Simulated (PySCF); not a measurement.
**Spin–spin coupling calculation, with input and output: C3H12AsGa**

- system: C3H12AsGa, SMILES CC[CH2][GaH2-][AsH3+]
- method: CAM-B3LYP/aug-cc-pVDZ indirect spin-spin coupling, non-relativistic, gas phase (PySCF 2.14.0)

The geometry comes from this level: GFN2-xTB. It belongs to a series of runs on one base structure; here: CAM-B3LYP/aug-cc-pVDZ; conv 1e-08; level_shift 0.1. Figures and captions count atoms from 1; the log counts them from 0 in places.

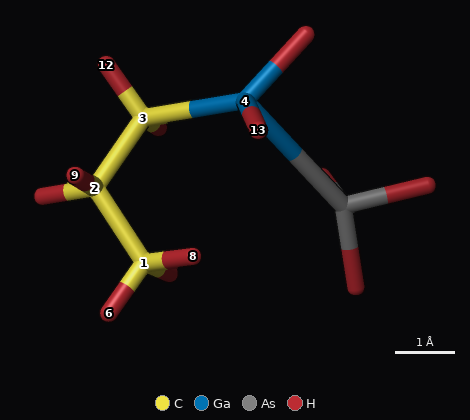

Fig. 1: The structure (stick view, seen at a tilt; atoms are numbered from 1 in the order of the input). Sticks mark near contacts.

## The input
```
{"job": {"kind": "j", "xc": "CAM-B3LYP", "basis": "aug-cc-pVDZ", "scf": {"conv": 1e-08, "level_shift": 0.1}}, "charge": 0, "multiplicity": 1}
C     -1.415325    -0.805478     0.649548
C     -1.800244     0.586357     0.165860
C     -0.657755     1.231542    -0.628839
Ga     1.091164     1.299161     0.412555
As     2.079042    -1.248441    -0.162655
H     -2.252475    -1.296987     1.141036
H     -1.092458    -1.424529    -0.193954
H     -0.585769    -0.729632     1.363195
H     -2.034336     1.210002     1.035001
H     -2.704501     0.522704    -0.449646
H     -0.495172     0.656766    -1.555086
H     -0.971351     2.233602    -0.953653
H      1.182122     1.259659     1.982404
H      2.419831     1.846661    -0.261291
H      1.860975    -1.140487    -1.631390
H      3.534877    -1.460960    -0.390769
H      1.834376    -2.727912    -0.233301
```

The first line tells a small driver script what to run in PySCF; the rest is the geometry in Å.

Machine: 1 CPU thread, shared host.

Launch command:
```bash
OMP_NUM_THREADS=1 python <driver script> task.json out
```

## The program's output
```
final grid: 124456 points
cycle   1  E = -4282.2994089796  dE = -1.064e+00  |g| = 3.189e-01  |ddm| = 9.408e+00
cycle   2  E = -4282.3242544414  dE = -2.485e-02  |g| = 1.909e-01  |ddm| = 1.719e+00
cycle   3  E = -4282.3333591320  dE = -9.105e-03  |g| = 2.809e-02  |ddm| = 5.871e-01
cycle   4  E = -4282.3336833955  dE = -3.243e-04  |g| = 1.073e-02  |ddm| = 1.513e-01
cycle   5  E = -4282.3337244296  dE = -4.103e-05  |g| = 2.401e-03  |ddm| = 4.825e-02
cycle   6  E = -4282.3337278962  dE = -3.467e-06  |g| = 8.066e-04  |ddm| = 1.176e-02
cycle   7  E = -4282.3337283152  dE = -4.189e-07  |g| = 2.555e-04  |ddm| = 4.054e-03
cycle   8  E = -4282.3337283606  dE = -4.549e-08  |g| = 7.732e-05  |ddm| = 1.294e-03
cycle   9  E = -4282.3337283656  dE = -4.920e-09  |g| = 2.283e-05  |ddm| = 4.878e-04
level shift removed, Fock matrix diagonalised once more
converged SCF energy = -4282.3337283656

Indirect spin-spin couplings (Hz)
  i      j    bonds     total        FC       PSO       DSO        SD
  0 C    1 C    1     82.537    82.474    -0.153     0.215         -
  0 C    2 C    2     -2.000    -1.867    -0.195     0.062         -
  0 C    5 H    1    132.548   130.806     0.990     0.752         -
  0 C    6 H    1    137.720   135.782     1.035     0.903         -
  0 C    7 H    1    139.478   137.555     0.950     0.973         -
  0 C    8 H    2     -4.605    -4.685     0.142    -0.062         -
  0 C    9 H    2     -3.477    -3.495     0.131    -0.113         -
  0 C   10 H    3      1.729     1.578     0.007     0.145         -
  0 C   11 H    3      9.049     9.137     0.266    -0.354         -
  0 C   12 H    4      0.856     0.798    -0.033     0.090         -
  0 C   13 H    4      1.739     2.224     0.078    -0.563         -
  0 C   15 H    5      0.658     1.171     0.067    -0.580         -
  1 C    2 C    1     78.228    78.120    -0.161     0.269         -
  1 C    5 H    2     -3.272    -3.321     0.165    -0.117         -
  1 C    6 H    2     -3.979    -4.143     0.171    -0.008         -
  1 C    7 H    2     -4.176    -4.378     0.139     0.062         -
  1 C    8 H    1    134.545   132.746     0.801     0.998         -
  1 C    9 H    1    132.854   131.111     0.806     0.938         -
  1 C   10 H    2     -4.095    -4.322     0.146     0.081         -
  1 C   11 H    2     -3.929    -4.085     0.124     0.032         -
  1 C   12 H    3      0.034     0.088    -0.006    -0.048         -
  1 C   13 H    3      3.282     3.834     0.098    -0.649         -
  1 C   15 H    4     -0.423    -0.015     0.095    -0.502         -
  2 C    5 H    3      9.671     9.709     0.272    -0.310         -
  2 C    6 H    3      3.390     3.127    -0.015     0.279         -
  2 C    7 H    3      2.224     2.036    -0.030     0.218         -
  2 C    8 H    2     -3.852    -4.078     0.128     0.098         -
  2 C    9 H    2     -4.755    -4.945     0.179     0.011         -
  2 C   10 H    1    142.604   140.122     1.243     1.238         -
  2 C   11 H    1    142.685   140.337     1.202     1.146         -
  2 C   12 H    2     13.028    13.814    -0.048    -0.739         -
  2 C   13 H    2     15.788    16.487    -0.062    -0.636         -
  2 C   14 H    3      1.222     1.048    -0.091     0.265         -
  2 C   15 H    3      1.931     2.429     0.050    -0.547         -
  2 C   16 H    3     -0.448    -0.172     0.036    -0.312         -
  5 H    6 H    2    -11.296   -11.279     2.076    -2.093         -
  5 H    7 H    2    -11.523   -11.671     2.025    -1.877         -
  5 H    8 H    3      2.367     2.184     0.525    -0.342         -
  5 H    9 H    3      2.976     2.792     0.361    -0.177         -
  5 H   10 H    4     -0.328    -0.262     1.058    -1.125         -
  5 H   11 H    4      2.034     2.299     1.257    -1.522         -
  5 H   13 H    5     -1.382    -0.015     0.621    -1.988         -
  5 H   14 H    6     -0.407    -0.078     0.506    -0.835         -
  5 H   15 H    6     -0.479     0.909     0.511    -1.899         -
  6 H    7 H    2    -10.217   -10.795     1.893    -1.315         -
  6 H    8 H    3     11.025    11.471     1.949    -2.394         -
  6 H    9 H    3      2.885     2.629     0.527    -0.271         -
  6 H   10 H    4      1.018    -0.139    -0.935     2.092         -
  6 H   12 H    5     -0.410    -0.007     0.378    -0.780         -
  6 H   13 H    5     -1.516    -0.073     0.263    -1.707         -
  6 H   14 H    6      0.858     0.088    -0.654     1.424         -
  6 H   15 H    6     -1.455     0.916     0.211    -2.582         -
  6 H   16 H    6      1.135     0.235    -0.688     1.588         -
  7 H    8 H    3      4.461     3.775     0.231     0.456         -
  7 H    9 H    3     10.359    10.766     1.929    -2.336         -
  7 H   11 H    4     -0.404    -0.129     1.065    -1.340         -
  7 H   12 H    5      1.328    -0.224    -1.070     2.622         -
  7 H   13 H    5     -2.680    -0.171     0.086    -2.595         -
  7 H   14 H    6     -0.976    -0.137     0.033    -0.872         -
  7 H   15 H    6     -1.608     0.812     0.154    -2.574         -
  8 H    9 H    2    -10.951   -10.900     1.810    -1.861         -
  8 H   10 H    3     10.803    11.178     1.876    -2.251         -
  8 H   11 H    3      3.358     2.812     0.353     0.193         -
  8 H   12 H    4      0.673     0.147    -0.347     0.873         -
  8 H   13 H    4     -1.870     0.153     0.396    -2.419         -
  8 H   14 H    5     -0.379     0.089     0.532    -1.000         -
  8 H   15 H    5     -1.329     0.029     0.458    -1.816         -
  8 H   16 H    5     -0.584     0.020     0.471    -1.076         -
  9 H   10 H    3      4.376     3.843     0.288     0.245         -
  9 H   11 H    3      2.735     2.345     0.363     0.027         -
  9 H   13 H    4      1.095     2.368     0.658    -1.931         -
  9 H   15 H    5     -0.530     0.666     0.501    -1.696         -
  9 H   16 H    5     -0.390    -0.082     0.389    -0.697         -
 10 H   11 H    2    -12.688   -13.564     1.878    -1.001         -
 10 H   12 H    3      0.174     2.914     0.685    -3.424         -
 10 H   13 H    3     -1.932    -1.131     0.099    -0.899         -
 10 H   14 H    4      1.952     0.105    -0.973     2.819         -
 10 H   15 H    4     -1.436     0.172     0.163    -1.771         -
 10 H   16 H    4     -0.492     0.214    -0.019    -0.687         -
 11 H   12 H    3     -2.532    -0.594     0.490    -2.428         -
 11 H   13 H    3     -2.033    -1.071     0.202    -1.165         -
 11 H   14 H    4      0.229     0.125     0.347    -0.244         -
 11 H   15 H    4      0.169     1.530     0.469    -1.831         -
 12 H   13 H    2     18.447    21.940     0.330    -3.823         -
 12 H   14 H    3      0.316     2.876     0.385    -2.945         -
 12 H   15 H    3     -1.297     0.076     0.227    -1.600         -
 12 H   16 H    3     -2.564    -0.773     0.305    -2.097         -
 13 H   14 H    3      1.540     0.937    -0.087     0.691         -
 13 H   15 H    3      0.185    -0.291    -0.047     0.523         -
 13 H   16 H    3     11.816    14.635     0.473    -3.292         -
 14 H   15 H    2    -14.385   -14.275     0.602    -0.712         -
 14 H   16 H    2    -13.756   -13.637     0.570    -0.689         -
 15 H   16 H    2    -11.307   -10.982     0.652    -0.977         -
```

## Summary

- outcome: converged
- total energy: −4282.333728 hartree
- HOMO: −8.60 eV
- LUMO: −0.13 eV
- dipole moment: 2.34 D
- wall time: 1.7 min
- peak memory: 1.2 GiB

## Notes

Settings chosen away from the usual ones: CAM-B3LYP/aug-cc-pVDZ; conv 1e-08; level_shift 0.1. Spin–orbit coupling is left out, which matters for the heavy atoms.

Hardware used: one thread of Intel Xeon Platinum 8488C. The machine was shared with other jobs.
